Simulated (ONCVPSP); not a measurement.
**An ONCV potential for tin, from input to tests**

Aim: build the potential from the settings below, then test how well it stands in for the atom: other configurations, scattering, ghost states and the plane-wave cutoff that it needs.

Program: ONCVPSP 4.0.1. Reference atom: PBE, scalar-relativistic, spherical and spin-unpolarised. All values are calculated.

1 further run of the same task is left out (set aside as unsound or not needed).

### Step 1. The design

Typed settings, in words:

```
element                 : tin (Sn, Z = 50)
type                    : optimised norm-conserving Vanderbilt (ONCV)
frozen core             : [Kr]
valence charge          : 14
reference configuration : 4d10 5s2 (charge +2)
partial waves           : 5s: rc 1.90 bohr, ncon 4, nbas 8, qcut 3.2 1/bohr, 1 projector; p scattering state at 0.02 Ha: rc 1.86 bohr, ncon 4, nbas 9, qcut 3.8 1/bohr, 3 projectors, debl 1.3 Ha; 4d: rc 1.42 bohr, ncon 4, nbas 9, qcut 11.5 1/bohr, 2 projectors, debl 1.9 Ha
local potential         : polynomial inside 1.24 bohr (lpopt 5, dvloc0 6 Ha)
core correction         : polynomial model core, fcfact 0.45
```

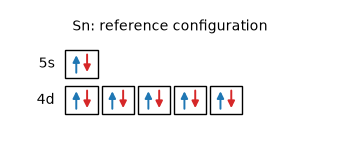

The outer shells as boxes. The arrows follow Hund's rule for the drawing; the calculation itself is spin-unpolarised.

An earlier all-electron run gives the scale for the radii.

All-electron outer shells of the reference configuration (PBE, scalar-relativistic, ld1.x):

```tsv
shell	level (eV)	outermost node (bohr)	outermost maximum (bohr)
4p	-107.15	0.41	0.79
4d	-43.21	0.39	0.88
5s	-26.09	0.98	1.94
5p	-17.79	1.08	2.31
```

### Step 2. Generation

The input, Sn.dat:

```
# ATOM AND REFERENCE CONFIGURATION
# atsym  z   nc   nv     iexc    psfile
  Sn 50.00    8    2        4      upf
#
#   n    l    f
    1    0    2.00
    2    0    2.00
    2    1    6.00
    3    0    2.00
    3    1    6.00
    3    2   10.00
    4    0    2.00
    4    1    6.00
    4    2   10.00
    5    0    2.00
#
# PSEUDOPOTENTIAL AND OPTIMIZATION
# lmax
    2
#
#   l,   rc,      ep,       ncon, nbas, qcut
    0    1.90    0.00    4    8    3.20
    1    1.86    0.02    4    9    3.80
    2    1.42    0.00    4    9   11.50
#
# LOCAL POTENTIAL
# lloc, lpopt,  rc(5),   dvloc0
    4    5    1.24    6.00
#
# VANDERBILT-KLEINMAN-BYLANDER PROJECTORs
# l, nproj, debl
    0    1    1.00
    1    3    1.30
    2    2    1.90
#
# MODEL CORE CHARGE
# icmod, fcfact, rcfact
    1    0.45    0.00
#
# LOG DERIVATIVE ANALYSIS
# epsh1, epsh2, depsh
   -3.00    5.00    0.02
#
# OUTPUT GRID
# rlmax, drl
    6.00    0.01
#
# TEST CONFIGURATIONS
# ncnf
    4
# nvcnf
#   n    l    f
    3
    4    2   10.00
    5    0    2.00
    5    1    2.00
#
    3
    4    2   10.00
    5    0    2.00
    5    1    1.00
#
    2
    4    2   10.00
    5    0    1.00
#
    3
    4    2   10.00
    5    0    1.00
    5    1    2.00
#
```

On the command line:

```bash
$ oncvpsp.x < Sn.dat > Sn.out
```

Output in Sn.out (without the consistency checks and plot data):

```text
ONCVPSP  (Optimized Norm-Conservinng Vanderbilt PSeudopotential)
scalar-relativistic version 4.0.1

#   n    l    f        energy (Ha)
    1    0    2.00    -1.0669040E+03
    2    0    2.00    -1.6161072E+02
    2    1    6.00    -1.4514178E+02
    3    0    2.00    -3.1705833E+01
    3    1    6.00    -2.6324328E+01
    3    2   10.00    -1.8041404E+01
    4    0    2.00    -5.5633395E+00
    4    1    6.00    -3.9378037E+00
    4    2   10.00    -1.5878882E+00
    5    0    2.00    -9.5884427E-01

Reference configufation results
  iterations    22
  all-electron total energy (Ha)   -6.17643687D+03

Begin loop to  construct optimized pseudo wave functions
and semi-local pseudopoentials for all angular momenta

Calculating optimized projector #   1

 for l=   0

    Fraction of norm inside rc  0.356146
    Optimizing pswf for qcut=   3.19 a_B^-1,  ecut=   5.10 Ha
    Residual kinetic energy error=  4.16D-03 Ha

    Energy error per electron        Cutoff
         Ha          eV             Ha
         0.01000     0.27211        4.34
         0.00100     0.02721       10.41
         0.00010     0.00272       36.98
         0.00001     0.00027       46.16

WARNING wellstate: moderately localized bound state found for n= 5 l=  1
WARNING scattering state with energy  0.05000000
WARNING will be used for the first projector

   Wellstate for l =  1  n =  6
     eigenvalue =   0.0500
     asymptotic potential =   0.5500
     half-point radius =  4.5874

   Wellstate for l =  1  n =  7
     eigenvalue =   1.3500
     asymptotic potential =   1.8500
     half-point radius =  4.1208

   Wellstate for l =  1  n =  7
     eigenvalue =   2.6500
     asymptotic potential =   3.1500
     half-point radius =  3.1993

Calculating optimized projector #   1

 for l=   1

    Fraction of norm inside rc  0.104341
    Optimizing pswf for qcut=   3.79 a_B^-1,  ecut=   7.18 Ha
    Residual kinetic energy error=  6.56D-04 Ha

    Energy error per electron        Cutoff
         Ha          eV             Ha
         0.01000     0.27211        3.97
         0.00100     0.02721        6.78
         0.00010     0.00272       14.17
         0.00001     0.00027       40.40

Calculating optimized projector #   2

 for l=   1

    Fraction of norm inside rc  0.091767
    Optimizing pswf for qcut=   3.79 a_B^-1,  ecut=   7.18 Ha
    Residual kinetic energy error=  6.71D-03 Ha

    Energy error per electron        Cutoff
         Ha          eV             Ha
         0.01000     0.27211        6.52
         0.00100     0.02721       57.48
         0.00010     0.00272       98.80
         0.00001     0.00027      120.61

Calculating optimized projector #   3

 for l=   1

    Fraction of norm inside rc  0.084864
    Optimizing pswf for qcut=   3.79 a_B^-1,  ecut=   7.18 Ha
    Residual kinetic energy error=  2.97D-02 Ha

    Energy error per electron        Cutoff
         Ha          eV             Ha
         0.01000     0.27211        9.77
         0.00100     0.02721      108.95
         0.00010     0.00272      129.03
         0.00001     0.00027      162.01

   Wellstate for l =  2  n =  6
     eigenvalue =   0.3121
     asymptotic potential =   0.8121
     half-point radius =  5.4394

Calculating optimized projector #   1

 for l=   2

    Fraction of norm inside rc  0.800306
    Optimizing pswf for qcut=  11.51 a_B^-1,  ecut=  66.21 Ha
    Residual kinetic energy error=  7.84D-08 Ha

    Energy error per electron        Cutoff
         Ha          eV             Ha
         0.01000     0.27211       34.14
         0.00100     0.02721       42.91
         0.00010     0.00272       50.34
         0.00001     0.00027       56.23

Calculating optimized projector #   2

 for l=   2

    Fraction of norm inside rc  0.034588
    Optimizing pswf for qcut=  11.51 a_B^-1,  ecut=  66.21 Ha
    Residual kinetic energy error=  1.94D-08 Ha

    Energy error per electron        Cutoff
         Ha          eV             Ha
         0.01000     0.27211       25.26
         0.00100     0.02721       35.78
         0.00010     0.00272       44.79
         0.00001     0.00027       52.19

Construct Vanderbilt / Kleinmman-Bylander projectors

B matrix Hermiticity error, ll=   1
   1   2    5.2357E-05
   1   3    1.1498E-04
   2   3   -6.3229E-05

  Orthonormal projector coefficients -5.7966E+01  8.4423E+00  2.0710E+00

B matrix Hermiticity error, ll=   2
   1   2   -1.8348E-04

  Orthonormal projector coefficients -6.4336E+00 -1.9228E+00

Model core correction analysis
  based on d2Exc/dn_idn_j

d2excae - all-electron derivatives

   -2.235644D-02   -5.362521D-03
   -6.107095D-03   -8.058068D-03

d2excps - pseudofunction derivatives with no core correction

   -3.546901D-02   -6.563557D-03
   -7.566517D-03   -9.159594D-03

rms 2nd derivative error    6.646906E-03

Polynomial model core charge

d2excps - pseudofunction derivatives with core correction

   -2.344137D-02   -5.708117D-03
   -6.452648D-03   -8.090353D-03

rms 2nd derivative error    5.951830E-04

Pseudoatom total energy  -68.144136

Diagnostic tests using Vanderbilt-Kleinman-Bylander pseudopotentials
  1 or more projectors used as specified by nproj input data

   l    rcore       rmatch      e in        delta e   norm test  slope test

   0   1.9015022   1.9592359  -0.9588443  -0.0000022   1.0000007   1.0001926

   1   1.8676818   1.9243886   0.0500000   0.0000117   1.0001608   1.0001608
   1   1.8676818   1.9243886   1.3500000   0.0000130   1.0002417   1.0002417
   1   1.8676818   1.9243886   2.6500000   0.0000002   1.0003131   1.0003131

   2   1.4269007   1.4702245  -1.5878882  -0.0000135   1.0001687   1.0001864
   2   1.4269007   1.4702245   0.3121118   0.0000029   1.0003696   1.0003696

 Testing for bound ghosts
   n   l    E NL Schr. Eq   E Basis Diag.   E Cutoff

       0                       -2.164391     51.57  WARNING - GHOST(-)
   1   0       -0.958846       -0.957267     51.57

       1                       -3.326668    142.99  WARNING - GHOST(-)
       1                       -0.643526    142.99  WARNING - GHOST(-)

   3   2       -1.587902       -1.587665    218.01

 Testing for highly-localized positive-energy ghosts
       l    <radius>/rc     E Basis Diag.   E Cutoff

       1        0.782876       29.966014    142.99  WARNING - GHOST(+)

       1        0.410398       48.188457    142.99  WARNING - GHOST(+)

       1        0.958410       68.063524    142.99  WARNING - GHOST(+)

Test configuration 0

   n   l     f        eae           eps        diff
   1   0  2.0000-1066.90399174
   2   0  2.0000 -161.61071842
   2   1  6.0000 -145.14177741
   3   0  2.0000  -31.70583312
   3   1  6.0000  -26.32432809
   3   2 10.0000  -18.04140377
   4   0  2.0000   -5.56333951
   4   1  6.0000   -3.93780369
   4   2 10.0000   -1.58788824   -1.58790174   -1.35D-05
   5   0  2.0000   -0.95884427   -0.95884650   -2.23D-06

    Total energies and differences
      AE_ref= -6.17643687D+03  AE_tst= -6.17643687D+03  dif=  0.00D+00
      PS_ref= -6.81441364D+01  PS_tst= -6.81441364D+01  dif= -9.95D-14
      PSP excitation error=  9.95D-14

Test configuration 1

psatom: WARNING lschvkbb convergence error n,l,iter=   2   1   2
ea(ii),et,emin,emax -6.538349E-01 -7.192184E-01 -7.192184E-01 -7.192184E-01
run_config: WARNING for fully non-local PS atom, stg. 2
 WARNING no output for configuration 2

Test configuration 2

psatom: WARNING lschvkbb convergence error n,l,iter=   2   1   2
ea(ii),et,emin,emax -6.538349E-01 -7.192184E-01 -7.192184E-01 -7.192184E-01
run_config: WARNING for fully non-local PS atom, stg. 2
 WARNING no output for configuration 3

Test configuration 3

   n   l     f        eae           eps        diff
   1   0  2.0000-1067.35626714
   2   0  2.0000 -162.05694049
   2   1  6.0000 -145.58836272
   3   0  2.0000  -32.15155356
   3   1  6.0000  -26.77004380
   3   2 10.0000  -18.48691268
   4   0  2.0000   -6.00630796
   4   1  6.0000   -4.38002415
   4   2 10.0000   -2.02354475   -2.02123281    2.31D-03
   5   0  1.0000   -1.32156155   -1.32232337   -7.62D-04

    Total energies and differences
      AE_ref= -6.17643687D+03  AE_tst= -6.17529867D+03  dif=  1.14D+00
      PS_ref= -6.81441364D+01  PS_tst= -6.70053708D+01  dif=  1.14D+00
      PSP excitation error= -5.64D-04

Test configuration 4

psatom: WARNING lschvkbb convergence error n,l,iter=   2   1   2
ea(ii),et,emin,emax -9.847925E-01 -1.083272E+00 -1.083272E+00 -1.083272E+00
run_config: WARNING for fully non-local PS atom, stg. 2
 WARNING no output for configuration 5
```

Run time: 4.8 s. Hardware: 1 thread, shared host.

The projector energies used in the p channel were 0.050, 1.350, 2.650 Ha; the program set a typed value aside.

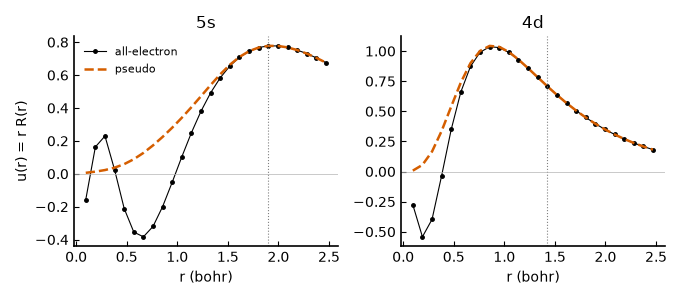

All-electron and pseudo partial waves (5s, 4d), with the matching radii dotted. The curves join 26 sampled radii, too few to resolve the innermost nodes.

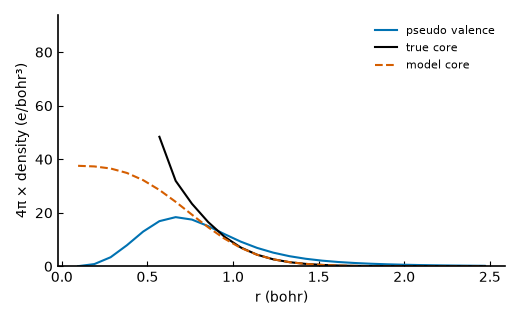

Valence density, true core and model core. The true core is left out near the nucleus, where the program caps it.

### Step 3. The configuration tests of the same run

3 tests gave no usable energy difference (4d10 5s2 5p2; 4d10 5s2 5p1; 4d10 5s1 5p2).

Excitation and ionisation energies from 4d10 5s2, with the error of the potential.

```csv
valence configuration,charge,ΔE all-electron (eV),error AE − PS (meV)
4d10 5s1,+3,30.972,-15
```

### Step 4. Does it scatter like the atom?

Taken from the files of the generation run. The phase is arctan(r·R′/R) of the radial function R, unwrapped, with energies in Ha. A pole is an energy at which the radial function vanishes at the test radius. The pseudo phase is shifted by a multiple of π to meet the all-electron one at the reference energy. Levels narrower than the energy grid can be missing from the poles. The last column is the largest difference on the grid between −0.5 and +0.5 Ha.

| channel | radius (bohr) | reference (Ha) | poles AE | poles PS | window around the reference with phases within 0.05 rad (Ha) | largest difference near zero (rad) |
| --- | --- | --- | --- | --- | --- | --- |
| s | 1.92 | -0.96 | 1.58 | -2.15, 1.36 | -1.8 to 2.1 | 0.006 |
| p | 1.89 | 0.05 | 2.83 | 2.83 | the whole range | 0.000 |
| d | 1.44 | -1.59 | -0.48 | -0.48 | the whole range | 0.000 |

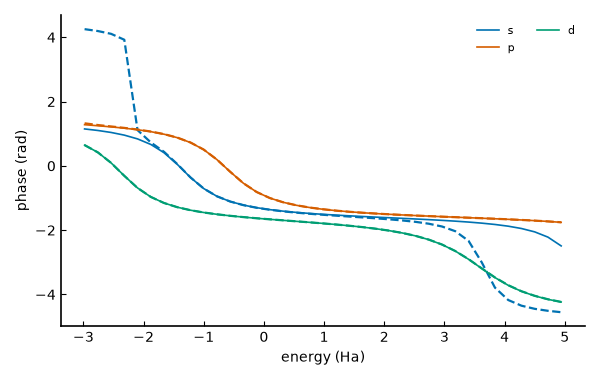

Phases by channel: all-electron solid, pseudo dashed.

### Step 5. Convergence and ghost test

From the same output: the cutoffs (Ha) at which the residual kinetic energy of the hardest occupied pseudo-wave falls to 1 and 0.1 mHa per electron are 43 Ha and 50 Ha.

The program's own ghost test: GHOST(-) flagged for s at -58.9 eV, p at -90.5 eV (a further GHOST(-) flag falls on a real empty level of the atom); GHOST(+) flagged for p at 815.4 eV, p at 1311.3 eV, p at 1852.1 eV.

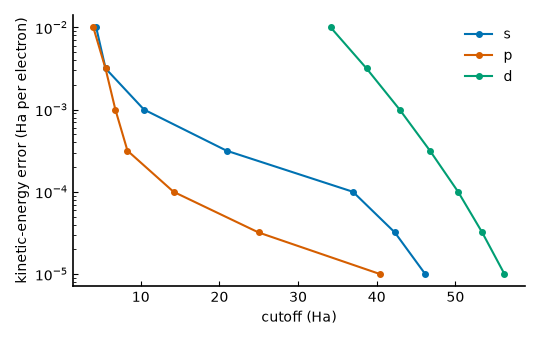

Convergence profile of the first projector's wave in each channel.

### Step 6. What came out

```
                                                quantity                                     value
  cutoffs for 1 and 0.1 mHa per electron, occupied waves                           43 Ha and 50 Ha
                                            bound ghosts            s at -58.90 eV, p at -90.52 eV
                                          GHOST(+) flags   p at 815 eV, p at 1311 eV, p at 1852 eV
                            largest test error (AE − PS)  -15 meV, for 4d10 5s1 (3 tests unsolved)
largest phase difference near zero energy, channels read                                 0.006 rad
 rms error of d²Exc/dn², without and with the model core                         6.65 and 0.60 mHa
                 projector energies reset by the program                 p: 0.050, 1.350, 2.650 Ha
```

A bound ghost (s, p) makes it unfit for use: electrons can fall into a state that the atom doesn't have. The worst unpolarised test, 4d10 5s1, is off by 15 meV on 31.0 eV; by total energies transferability rates as good where solved. Atomic tests can pass in spite of a ghost, since they solve only for the levels asked. Of the tests 3 gave no usable energy difference, which is a warning in itself. The potential is hard: the looser tolerance needs 43 Ha. At the looser tolerance the 4d wave is the slowest; 5s needs 10 Ha. Near zero energy the phases of the channels with partial waves agree within 0.006 rad. The pseudo curves have a pole with no partner nearby in the atom's: s at -2.15 Ha. The program also flags highly localised states, GHOST(+) (p). These are tests on the free atom; a crystal test is still owed.
